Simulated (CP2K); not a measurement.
# S2F2 (Difluorodisulfane): MNDOD

What is the energy change on altering one bond length of S2F2 (Difluorodisulfane) at MNDOD? The job is set up through an ASE script.

Program for the calculation: CP2K 2026.2.

1 further run of the same task is left out (it didn't finish).

## (1) The system as given

S2F2 has 4 atoms, charge 0, and is taken as a singlet. As SMILES, `FSSF`. The shape is that of a GFN2-xTB optimisation.

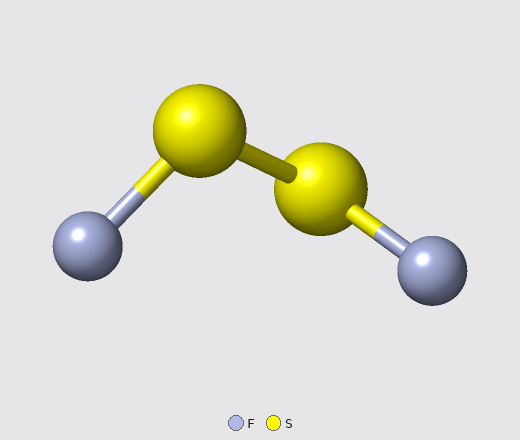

The structure, seen from a chosen angle (fluorine light blue, sulfur yellow).

## (2) Energy and gradient at MNDOD

The input, molecule.xyz:

```xyz
4

F     -1.807340    -0.221690    -0.627860
S     -0.459150     0.805490    -0.623660
S      1.055580    -0.303530    -0.217800
F      1.210900    -0.280260     1.469320
```

The input, job.py:

```python
import numpy as np
from ase.io import read
from ase.calculators.cp2k import CP2K

atoms = read("molecule.xyz")
atoms.set_cell([11.0, 9.1, 10.1])
atoms.center()
inp = """
&FORCE_EVAL
  METHOD Quickstep
  &DFT
    &QS
      METHOD MNDOD
      EPS_DEFAULT 1.0E-10
      &SE
        &COULOMB
          CUTOFF [angstrom] 50
          RC_RANGE [angstrom] 0
        &END COULOMB
        &EXCHANGE
          CUTOFF [angstrom] 50
          RC_RANGE [angstrom] 0
        &END EXCHANGE
      &END SE
    &END QS
    # cluster boundary conditions
    &POISSON
      PERIODIC NONE
      POISSON_SOLVER ANALYTIC
    &END POISSON
    # self-consistent field
    &SCF
      SCF_GUESS ATOMIC
      EPS_SCF 1.0E-07
      MAX_SCF 50
      &OT
        MINIMIZER DIIS
        PRECONDITIONER FULL_ALL
      &END OT
      &OUTER_SCF
        EPS_SCF 1.0E-07
        MAX_SCF 8
      &END OUTER_SCF
    &END SCF
    # extra output
    &PRINT
      &MOMENTS
        PERIODIC F
        REFERENCE COM
        MAX_MOMENT 1
      &END MOMENTS
      &MO_CUBES
        NLUMO 3
        NHOMO -1
        WRITE_CUBE F
      &END MO_CUBES
      &HIRSHFELD OFF
      &END HIRSHFELD
    &END PRINT
  &END DFT
  &SUBSYS
  &END SUBSYS
&END FORCE_EVAL
"""
calculator = CP2K(command="cp2k.psmp -s", label="qs", inp=inp, basis_set=None, basis_set_file=None, potential_file=None, pseudo_potential=None, xc=None, cutoff=None, max_scf=None, charge=None, uks=False,
            force_eval_method=None, print_level="LOW", poisson_solver=None, stress_tensor=False)
atoms.calc = calculator
print("E / eV:", round(atoms.get_potential_energy(), 6))
forces = atoms.get_forces()
print(np.array2string(forces, precision=5, suppress_small=True))
print("largest force / (eV/A): %.4f" % np.linalg.norm(forces, axis=1).max())
```

The run is started by

```console
$ OMP_NUM_THREADS=1 python job.py
```

The log of the run:

```text
E / eV: -1334.958445
[[ 1.74093  1.58591 -0.01323]
 [-3.4057  -0.61618 -0.59315]
 [ 1.71972 -0.78439  2.92868]
 [-0.05496 -0.18535 -2.32231]]
largest force / (eV/A): 3.5115
```

qs.out, shortened:

```text
CP2K| version string:                                       CP2K version 2026.2
[...]
 GLOBAL| Method name                                                        CP2K
[...]
 GLOBAL| Run type                                                   ENERGY_FORCE
[...]
 *** WARNING in qs_kind_types.F:2264 :: Information provided in the input ***
 *** file regarding BASIS for KIND <F> will be ignored!                   ***
 *** WARNING in qs_kind_types.F:2264 :: Information provided in the input ***
 *** file regarding BASIS for KIND <S> will be ignored!                   ***
[...]
  *** SCF run converged in    14 steps ***
[...]
 SE_DIPOLE| Moment [Debye]         -0.91301708      -0.75890918       1.28056301
 SE_DIPOLE| Derivative [a.u.]       0.00000000       0.00000000       0.00000000
 *** WARNING in qs_scf_post_se.F:140 :: Printing of MO cube files not ***
 *** implemented for Semi-Empirical method.                           ***
 ENERGY| Total FORCE_EVAL ( QS ) energy [hartree]            -49.058822297923641
[...]
```

Run time: 1.9 s. Hardware: 1 thread of Arm Neoverse N1, shared host; peak memory 0.14 GiB.

## (3) The distorted shape at the same level

The input, molecule.xyz:

```xyz
4

F     -2.076981    -0.427128    -0.628700
S     -0.459150     0.805490    -0.623660
S      1.055580    -0.303530    -0.217800
F      1.210900    -0.280260     1.469320
```

The input, calc.py:

```python
import numpy as np
from ase.io import read
from ase.calculators.cp2k import CP2K

atoms = read("molecule.xyz")
atoms.set_cell([11.3, 9.2, 10.1])
atoms.center()
inp = """
&FORCE_EVAL
   METHOD QUICKSTEP
   &DFT
      ! Quickstep
      &QS
         METHOD MNDOD
         EPS_DEFAULT 1.0E-10
         &SE
            &COULOMB
               CUTOFF [angstrom] 50
               RC_RANGE [angstrom] 0
            &END COULOMB
            &EXCHANGE
               CUTOFF [angstrom] 50
               RC_RANGE [angstrom] 0
            &END EXCHANGE
         &END SE
      &END QS
      ! no periodic images
      &POISSON
         PERIODIC NONE
         POISSON_SOLVER ANALYTIC
      &END POISSON
      &SCF
         SCF_GUESS ATOMIC
         EPS_SCF 1.0E-07
         MAX_SCF 50
         &OT
            MINIMIZER DIIS
            PRECONDITIONER FULL_ALL
         &END OT
         &OUTER_SCF
            EPS_SCF 1.0E-07
            MAX_SCF 8
         &END OUTER_SCF
      &END SCF
      ! extra output
      &PRINT
         &MOMENTS
            PERIODIC F
            REFERENCE COM
            MAX_MOMENT 1
         &END MOMENTS
         &MO_CUBES
            NLUMO 3
            NHOMO -1
            WRITE_CUBE F
         &END MO_CUBES
         &HIRSHFELD OFF
         &END HIRSHFELD
      &END PRINT
   &END DFT
   &SUBSYS
   &END SUBSYS
&END FORCE_EVAL
"""
cp2k = CP2K(command="cp2k.psmp -s", label="calc", inp=inp, basis_set=None, basis_set_file=None, potential_file=None, pseudo_potential=None, xc=None, cutoff=None, max_scf=None, charge=None, uks=False,
            force_eval_method=None, print_level="LOW", poisson_solver=None, stress_tensor=False)
atoms.calc = cp2k
print("E / eV:", round(atoms.get_potential_energy(), 6))
forces = atoms.get_forces()
print(np.array2string(forces, precision=5, suppress_small=True))
print("largest force / (eV/A): %.4f" % np.linalg.norm(forces, axis=1).max())
```

The run is started by

```console
$ OMP_NUM_THREADS=1 python calc.py
```

The log of the run:

```text
E / eV: -1333.131623
[[ 5.07886  3.79832  0.03908]
 [-5.30136 -3.58021 -0.35517]
 [ 0.22716 -0.01373  2.62578]
 [-0.00466 -0.20438 -2.30969]]
largest force / (eV/A): 6.4069
```

calc.out, shortened:

```text
CP2K| version string:                                       CP2K version 2026.2
[...]
 GLOBAL| Method name                                                        CP2K
[...]
 GLOBAL| Run type                                                   ENERGY_FORCE
[...]
 *** WARNING in qs_kind_types.F:2264 :: Information provided in the input ***
 *** file regarding BASIS for KIND <F> will be ignored!                   ***
 *** WARNING in qs_kind_types.F:2264 :: Information provided in the input ***
 *** file regarding BASIS for KIND <S> will be ignored!                   ***
[...]
  *** SCF run converged in    17 steps ***
[...]
 SE_DIPOLE| Moment [Debye]         -3.16271433      -1.33520628       1.13420618
 SE_DIPOLE| Derivative [a.u.]       0.00000000       0.00000000       0.00000000
 *** WARNING in qs_scf_post_se.F:140 :: Printing of MO cube files not ***
 *** implemented for Semi-Empirical method.                           ***
 ENERGY| Total FORCE_EVAL ( QS ) energy [hartree]            -48.991687820442124
[...]
```

Run time: 2 s. Hardware: 1 thread of Arm Neoverse N1, shared host; peak memory 0.14 GiB.

## (4) Outcome

At MNDOD:

```
                                                         quantity           value
                                        first shape: total energy    -49.05882 Eh
                                       first shape: dipole moment          1.75 D
                                   first shape: heat of formation  -65.4 kcal/mol
                                    distorted shape: total energy    -48.99169 Eh
                                   distorted shape: dipole moment          3.62 D
                               distorted shape: heat of formation  -23.3 kcal/mol
energy change with the F1–S2 bond stretched from 1.695 to 2.034 Å        1.827 eV
```

**Reading.** With the F1–S2 bond stretched from 1.695 to 2.034 Å the energy rises by 1.83 eV (176 kJ/mol). The first shape isn't relaxed at this level, so the change isn't measured from a minimum.
